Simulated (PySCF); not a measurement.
```xyz
8

C    -1.3529    0.3728    0.4998
C    -0.4355   -0.5726    0.3296
Al    1.4564   -0.0771    0.1609
F     2.6650   -1.1773   -0.0535
F     1.9086    1.5073    0.2302
H    -2.4073    0.1524    0.5968
H    -1.0835    1.4174    0.5487
H    -0.7418   -1.6136    0.2848
```

Geometry: GFN2-xTB.

Theory: PBE0/pcSseg-1, SCF density, gas phase, non-relativistic (PySCF 2.14.0).

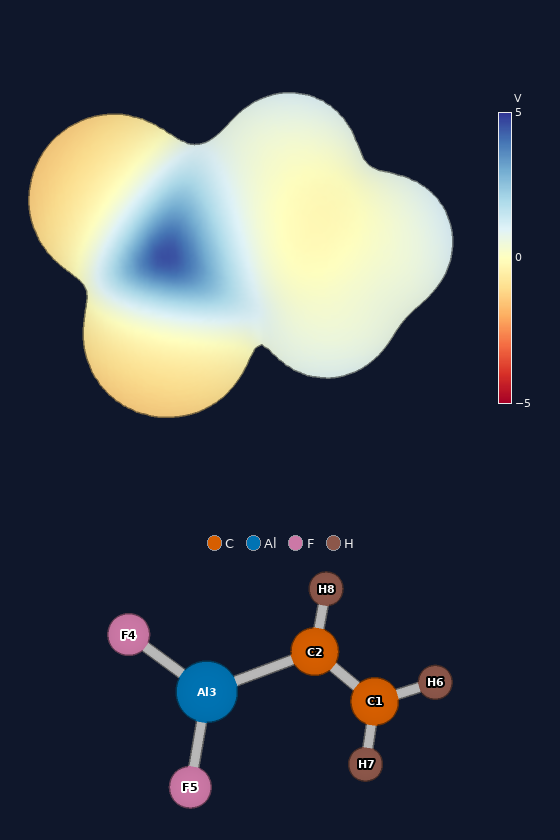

C$_{2}$H$_{3}$AlF$_{2}$ (SMILES C=[CH][Al]([F])[F]). The molecular electrostatic potential painted on the density surface at 0.002 e/bohr³, seen across its widest extent; the colour scale runs from red (negative) to blue (positive). The bare structure is drawn below in the same view.

Where is the surface potential most negative and most positive?

Answer. The most negative region (about −1.3 V) lies over F4 and F5, the most positive (about +4.4 V) over Al3.

How polar is the molecule by this calculation?

Answer. Its dipole moment is 2.48 D.

The PBE0/pcSseg-1 NMR shielding run behind this (8 atoms in its input) took 15 s on one thread of Arm Neoverse N1, with a peak memory of 0.45 GiB. The host was shared with other jobs.
